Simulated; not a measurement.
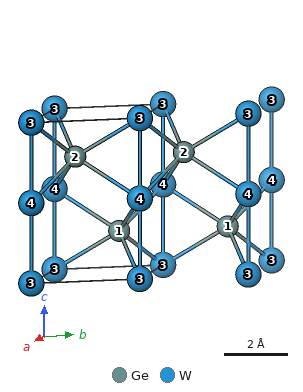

A crystal of GeW (a generated structure, set up in P6_3/mmc) (coarse preliminary run), before the relaxation. A ball-and-stick model of the cell of the calculation, repeated 1 × 2 × 1 with one cell outlined, seen slightly off an axis.

The calculation used DFT PBE, scalar-relativistic, plane waves, PAW.

Input file:
```yaml
crystal:
  lattice:
    - [3.64229135, 0.0, 0.0]
    - [-1.82114567, 3.15431683, 0.0]
    - [0.0, 0.0, 5.16675894]
  atoms:
    - { symbol: Ge, position: [0.33333333, 0.66666667, 0.25] }
    - { symbol: Ge, position: [0.66666667, 0.33333333, 0.75] }
    - { symbol: W, position: [0.0, 0.0, 0.0] }
    - { symbol: W, position: [0.0, 0.0, 0.5] }
basis:
  ecutwfc: 420
kpoints:
  mp_grid: { grid: [6, 6, 4] }
hamiltonian:
  xc: pbe
scf:
  occupations: { method: gaussian, width: 0.1 }
  lower_state_search: "off"
output:
  forces: true
  stress: true
  eigenvalues: true
relax:
  adjacent_minimum: "off"
  f_tol: 0.04
  max_steps: 70
  cell: { stress_tol: 0.4 }
```

Run as
```bash
dft run input.yaml --threads 1 --pin off --max-ram 2560MiB --backend cpu --events-out ev --progress --plain --runs-dir out
```

### What does the optimiser find from here?

Over 13 accepted moves (15 points after the start) the energy falls by 753 meV per atom. All forces vanish by symmetry, so only the cell relaxes. Pressure: 50.47 GPa at the start and −0.20 GPa at the end. At 2 points the geometry stayed and the basis and grid were re-selected for the new cell (energy shift of 67.9 meV per atom at most each time). No atom moves by more than 0.005 Å relative to the cell. The volume changes by +8.2 %, with a = b 3.642 → 3.174 Å (−12.8 %), c 5.167 → 7.362 Å (+42.5 %). Among the contacts that change: W3–W4 2.583 → 3.681 Å, W3–W3 3.642 → 3.174 Å, Ge1–W3 2.468 → 2.597 Å. Near contacts open: W3–W4 (2.58 → 3.68 Å). Among the angles between lasting bonds that change: W3–Ge1–W4 63.1° → 90.2°, W3–Ge1–W3 95.1° → 75.3°, Ge1–W3–Ge2 84.9° → 104.7°. The space group stays P6_3/mmc (No. 194).

Step by step:

```tsv
step	E − E(0), meV/atom	pressure, GPa	volume, Å³/atom	note
0	0.00	50.47	14.840	
1	-348.02	19.50	16.310	
2	-452.88	4.52	17.255	
3	-478.53	-0.31	17.505	
4	-510.82	-1.94	17.342	
5	-565.16	-2.35	16.987	
6	-622.24	-1.03	16.409	
7	-625.97	1.10	15.787	
8	-633.82	0.38	16.055	
9	-633.93	0.01	16.055	
10	-701.86	4.98	16.055	same geometry, new basis
11	-730.44	2.66	16.088	
12	-746.51	0.56	16.128	
13	-751.11	1.27	15.902	
14	-752.37	-0.24	16.061	
15	-752.65	-0.20	16.061	same geometry, new basis
```

The structure at the end:

```
Ge W
1.0
     3.17441    0.00000    0.00000
    -1.58721    2.74912    0.00000
     0.00000    0.00000    7.36155
Ge W
2 2
Direct
  0.33333 0.66667 0.25000
  0.66667 0.33333 0.75000
  0.00000 0.00000 0.00000
  0.00000 0.00000 0.50000
```

After the run, drawn alike:

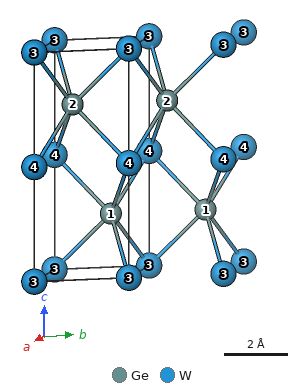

Timing: the PBE cell relaxation behind this (4 atoms in its input) took 35 s of wall time on one thread of AMD EPYC 7R43 (Zen 3), with a peak memory of 0.43 GiB. The host was shared, and the program was a development build.
